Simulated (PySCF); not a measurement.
# One shape, several levels: C2H10AsB (SMILES [BH3-][AsH2+]CC)

We compute a comparison of 4 runs (HF/STO-3G, HF/6-31G*, HF/def2-SVP, MP2/3-21G) of C2H10AsB. The job is set up through a Python script.

Program for the calculation: PySCF 2.14.0.

## Step 1: The structure to begin with

The species is C2H10AsB (14 atoms), meant as a singlet with charge 0. As SMILES, `[BH3-][AsH2+]CC`. Geometry: a GFN2-xTB relaxation, a rough one for these elements and not checked as a minimum. This is one conformer, not always the lowest.

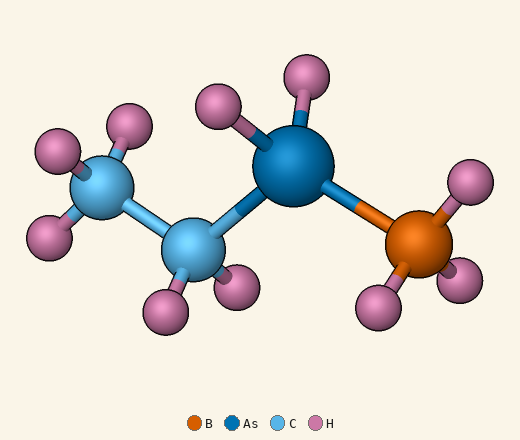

The structure, seen from a chosen angle (boron orange, arsenic blue, carbon blue, hydrogen pink).

## Step 2: Energy and forces at HF/STO-3G (run 1)

start.xyz reads:

```xyz
14

B     -1.263230     2.127420    -0.684230
As    -0.636900     0.511770     0.423580
C      0.719670    -0.645640    -0.397200
C      1.148770    -1.818040     0.473720
H     -1.693140     1.615510    -1.672760
H     -2.073580     2.706980    -0.040050
H     -0.250000     2.731670    -0.863430
H     -1.585550    -0.540000     0.894140
H     -0.023660     0.664590     1.777050
H      0.309080    -1.000820    -1.349980
H      1.579840    -0.012320    -0.645020
H      0.295510    -2.454790     0.707080
H      1.898310    -2.423320    -0.034880
H      1.574900    -1.463000     1.411990
```

job.py reads:

```python
# [BH3-][AsH2+]CC
from pyscf import gto

molecule = gto.M(
    atom='start.xyz',
    verbose=4,
    max_memory=1860,
    basis='sto-3g',
    charge=0,
)

myscf = molecule.RHF()
myscf.conv_tol = 1e-10
myscf.kernel()
if not myscf.converged:
    myscf = myscf.newton().run(myscf.mo_coeff, myscf.mo_occ)

e_tot = myscf.e_tot
print(f'total energy: {e_tot:.8f} hartree')
grad = myscf.nuc_grad_method().kernel()
myscf.analyze()
```

Command:

```bash
$ OMP_NUM_THREADS=1 python job.py
```

Standard output:

```text
PySCF version 2.14.0

[... 67 lines left out ...]
total energy: -2314.28680138 hartree
[... 20 lines left out ...]
MO #1   energy= -427.706539786049  occ= 2
[... 6 lines left out ...]
MO #8   energy= -7.42983304604121  occ= 2
[... 6 lines left out ...]
MO #15  energy= -1.2434935860238   occ= 2
[... 6 lines left out ...]
MO #22  energy= -0.62051345644809  occ= 2
[... 6 lines left out ...]
MO #29  energy= -0.363761348446927 occ= 2
[... 6 lines left out ...]
MO #36  energy= 0.655747747136335  occ= 0
[... 6 lines left out ...]
MO #43  energy= 0.86811305493308   occ= 0
[... 60 lines left out ...]
Dipole moment(X, Y, Z, Debye):  2.04484, -4.56053,  2.63745
```

Run time: 9.6 s. Hardware: 1 thread of Intel Xeon at 2.50GHz (Skylake/Cascade Lake), shared host; peak memory 0.12 GiB.

## Step 3: Energy and forces at HF/6-31G(d) (spherical functions) (run 2)

mol.xyz reads:

```xyz
14
C2H10AsB
B     -1.263230     2.127420    -0.684230
As    -0.636900     0.511770     0.423580
C      0.719670    -0.645640    -0.397200
C      1.148770    -1.818040     0.473720
H     -1.693140     1.615510    -1.672760
H     -2.073580     2.706980    -0.040050
H     -0.250000     2.731670    -0.863430
H     -1.585550    -0.540000     0.894140
H     -0.023660     0.664590     1.777050
H      0.309080    -1.000820    -1.349980
H      1.579840    -0.012320    -0.645020
H      0.295510    -2.454790     0.707080
H      1.898310    -2.423320    -0.034880
H      1.574900    -1.463000     1.411990
```

run.py reads:

```python
import pyscf.grad
from pyscf import gto

mol = gto.Mole()
mol.atom = 'mol.xyz'
mol.verbose = 4
mol.max_memory = 1860
mol.basis = '6-31g*'
mol.spin = 0
mol.build()

mf = mol.RHF()
mf.conv_tol = 1e-10
mf.kernel()
if not mf.converged:
    mf = mf.newton().run(mf.mo_coeff, mf.mo_occ)

e_tot = mf.e_tot
print('E = %.10f Eh' % e_tot)
grad = mf.Gradients().kernel()
mf.analyze()
```

Command:

```bash
$ OMP_NUM_THREADS=1 python run.py
```

Standard output:

```text
PySCF version 2.14.0

[... 87 lines left out ...]
Two-electron Energy =                 1186.131839192983080
[... 13 lines left out ...]
MO #10  energy= -5.93405750525222  occ= 2
[... 11 lines left out ...]
MO #22  energy= -0.643961438129391 occ= 2
[... 11 lines left out ...]
MO #34  energy= 0.230950136550268  occ= 0
[... 11 lines left out ...]
MO #46  energy= 0.491808752293702  occ= 0
[... 11 lines left out ...]
MO #58  energy= 0.97526877736346   occ= 0
[... 11 lines left out ...]
MO #70  energy= 1.31865981815147   occ= 0
[... 11 lines left out ...]
MO #82  energy= 2.22211354573269   occ= 0
[... 11 lines left out ...]
MO #94  energy= 4.50744997448512   occ= 0
[... 111 lines left out ...]
Dipole moment(X, Y, Z, Debye):  2.04708, -4.03231,  1.90546
```

Wall time 53 s (1 thread of Intel Xeon at 2.50GHz (Skylake/Cascade Lake), shared host); peak memory 0.19 GiB.

Run 3 isn't shown in full; the table further down has it.

## Step 4: Energy and gradient at MP2/3-21G (run 4)

input.py reads:

```python
import pyscf.grad
from pyscf import gto, scf, mp

system = gto.Mole()
system.atom = '''
B     -2.387159     4.020241    -1.293007
As    -1.203567     0.967105     0.800450
C      1.359979    -1.220083    -0.750599
C      2.170861    -3.435598     0.895201
H     -3.199571     3.052871    -3.161058
H     -3.918498     5.115451    -0.075684
H     -0.472432     5.162108    -1.631646
H     -2.996255    -1.020452     1.689680
H     -0.044711     1.255893     3.358138
H      0.584077    -1.891276    -2.551092
H      2.985465    -0.023281    -1.218911
H      0.558433    -4.638881     1.336188
H      3.587286    -4.579411    -0.065914
H      2.976130    -2.764669     2.668274
'''
system.unit = 'bohr'
system.max_memory = 1860
system.verbose = 3
system.charge = 0
system.basis = '3-21g'
system.build()

mf = scf.RHF(system)
mf.conv_tol = 1e-10
mf.kernel()
if not mf.converged:
    mf = mf.newton().run(mf.mo_coeff, mf.mo_occ)

pt = mp.MP2(mf, frozen=12).run()
energy = pt.e_tot
print('E = %.10f Eh' % energy)
grad = pt.Gradients().kernel()
dip = mf.dip_moment()
pop, q = mf.mulliken_pop()
```

Command:

```bash
$ OMP_NUM_THREADS=1 python input.py
```

Standard output:

```text
converged SCF energy = -2329.03584421554
[... 11 lines left out ...]
Dipole moment(X, Y, Z, Debye):  1.99833, -3.97881,  1.92077
[... 84 lines left out ...]
charge of   13H =      0.21102
```

Run time: 20 s. Hardware: 1 thread of Intel Xeon at 2.50GHz (Skylake/Cascade Lake), shared host; peak memory 0.39 GiB.

## Step 5: All runs side by side

```tsv
run	level	frozen core orbitals	energy (Eh)	dipole moment (D) of the reference	HOMO energy (eV)	LUMO energy (eV)	wall time
1	HF/STO-3G	–	-2314.286801	5.65	-9.59	9.74	9.6 s
2	HF/6-31G* (spherical functions)	–	-2340.095896	4.91	-11.08	4.01	53 s
3	HF/def2-SVP	–	-2340.048165	4.91	-11.17	3.64	54 s
4	MP2/3-21G	12	-2329.353330	4.85	-11.10	4.25	20 s
```

## Step 6: Outcome

| quantity | value |
| --- | --- |
| run 4: total energy | -2329.35333 Eh |
| run 4: dipole moment (Hartree–Fock density) | 4.85 D |
| run 4: HOMO energy (Hartree–Fock orbitals) | -11.10 eV |
| run 4: LUMO energy (Hartree–Fock orbitals) | 4.25 eV |
| run 4: HOMO–LUMO gap (Hartree–Fock orbitals) | 15.35 eV |
| run 4: correlation energy (12 core orbitals frozen) | -317.5 mEh |
| run 4: largest force on an atom | 0.785 eV/Å |

**Reading.** Over runs 1, 2, 3 the dipole moment (its size) runs from 4.91 D (HF/def2-SVP) to 5.65 D (HF/STO-3G). Over runs 1, 2, 3 the HOMO–LUMO gap runs from 14.81 eV (HF/def2-SVP) to 19.33 eV (HF/STO-3G). In run 1 the basis is minimal, so the values are rough. All runs together took 2.3 min, the longest 54 s.
